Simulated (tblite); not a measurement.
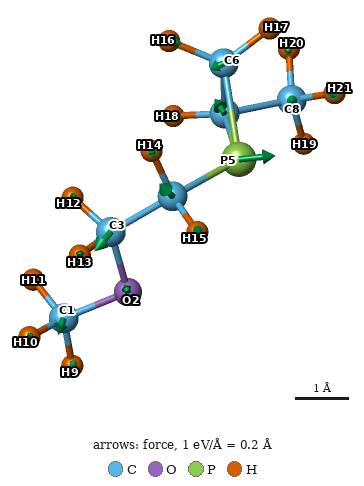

Starting geometry of C$_{6}$H$_{13}$OP with the computed forces as green arrows. A ball-and-stick model, seen from a free direction.

Method: GFN2-xTB geometry optimisation, gas phase in tblite 0.8.0. 

### Is this structure relaxed? If not, where do the atoms go?

It isn't relaxed: the largest force vector, on the P atom, is 3.53 eV/Å. The final displacements have little in common with the starting forces (cosine between the two patterns 0.11). The largest move after the best rigid fit is that of an H atom, 1.63 Å. By element the largest moves are H 1.63 Å, C 0.92 Å, P 0.39 Å, O 0.34 Å. Near-neighbour distances that change, for instance: O–P 3.276 → 2.667 Å, C–P 1.800 → 1.877 Å, C–C 1.470 → 1.520 Å, C–H 1.137 → 1.091 Å. Among the angles between lasting bonds that change: C–P–C 127.3° → 98.4°, C–P–C 112.7° → 98.6°, C–C–P 119.1° → 106.3°. Groups turn about C–P by about 45°. The energy falls by 30.7 kcal/mol in 222 geometry steps.
